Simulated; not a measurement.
CH8BGeN (SMILES CN[BH][GeH3])

Input

```
crystal:
  periodic: [false, false, false]
  atoms:
    - { symbol: C, position_ang: [-0.7689, 1.7128, 0.0908] }
    - { symbol: "N", position_ang: [-0.7086, 0.4455, 0.7188] }
    - { symbol: B, position_ang: [0.5846, -0.2077, 0.3147] }
    - { symbol: Ge, position_ang: [2.38891, 0.59603, 0.6681] }
    - { symbol: H, position_ang: [-0.8158, 1.6454, -1.0462] }
    - { symbol: H, position_ang: [-1.7799, 2.242, 0.3732] }
    - { symbol: H, position_ang: [0.036, 2.4361, 0.3992] }
    - { symbol: H, position_ang: [-0.6403, 0.614, 1.7477] }
    - { symbol: H, position_ang: [0.54664, -1.26306, -0.32439] }
    - { symbol: H, position_ang: [3.20415, -0.27968, 1.56162] }
    - { symbol: H, position_ang: [3.09522, 0.96145, -0.64137] }
    - { symbol: H, position_ang: [2.09912, 1.97325, 1.42935] }
basis:
  gaussian: { orbitals: def2-SVP }
hamiltonian:
  xc: pbe0
  dispersion: d4
relax:
  f_tol: 0.015
  max_steps: 40
output:
  orbitals: {}
```

Command:

```sh
dft run input.yaml --threads 2 --pin off --max-ram 3072MiB --backend cpu --events-out ev --progress --plain --runs-dir out
```

The fields are those of the run's last geometry, not of the input's.

Computed with RKS PBE0-D4/def2-SVP.

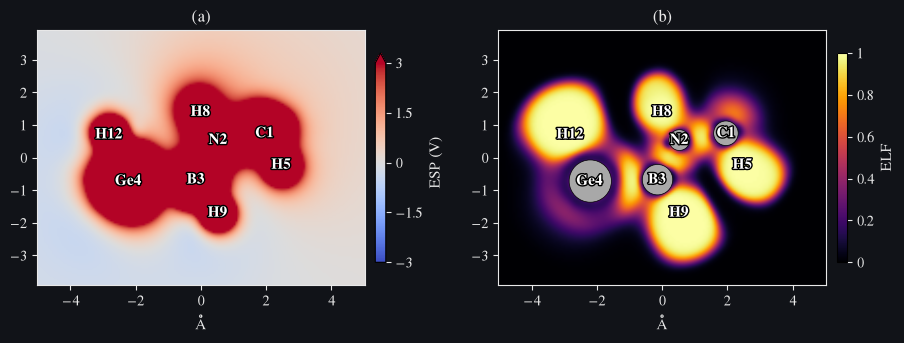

Figure 1. (a) molecular electrostatic potential; (b) ELF on the plane of atoms Ge4, B3 and H9. Grey discs cover the atomic cores in the ELF map.

**What do the fields say about this system?**

- The plane passes through C, N, B, Ge and H nuclei.
- B–N (1.39 Å): the ELF peaks at about 0.95 between the atoms; a polar covalent bond.
- C–N (1.44 Å): the ELF peaks at about 0.95 between the atoms (a covalent bond).
- Ge–B (2.06 Å): the ELF peaks at about 0.95 between the atoms: a shared electron pair.
- N–H (1.02 Å): the ELF climbs to about 1 towards the hydrogen, as it does in any bond to H; a covalent bond by its length.
- C–H (1.10 Å): the ELF climbs to about 1 towards the hydrogen: an ordinary covalent bond to hydrogen.
- In this plane, outside the dense part of the molecule, the potential is most negative (−0.4 V) near H11, which lies off the plane.

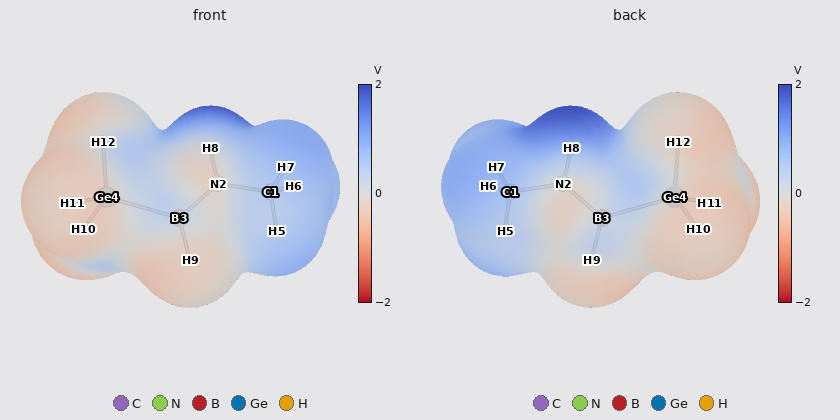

Figure 2. The molecular electrostatic potential painted on the density surface at 0.002 e/bohr³, seen from the front and from behind; red is negative and blue positive.

**Describe the electrostatic potential map.**

The most negative region (about −0.4 V) lies over H9, H10, H11 and H12, the most positive (about +1.9 V) over H8.

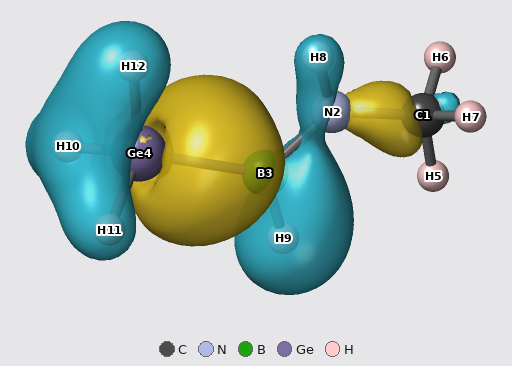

Figure 3. The HOMO at ±0.1 Å⁻³ᐟ² (yellow and cyan are the two phases), seen at a tilt.

**Where does this orbital lie, and at what energy?**

It lies mainly on Ge4 (about 35 %), B3 (about 30 %) and H9 (about 10 %). Its energy is −7.70 eV.

Timing: the PBE0-D4/def2-SVP relaxation behind this (12 atoms in its input) took 48 s of wall time on 2 threads of Intel Xeon Platinum 8488C (Sapphire Rapids), with a peak memory of 0.29 GiB. The host was shared, and the program was a development build.
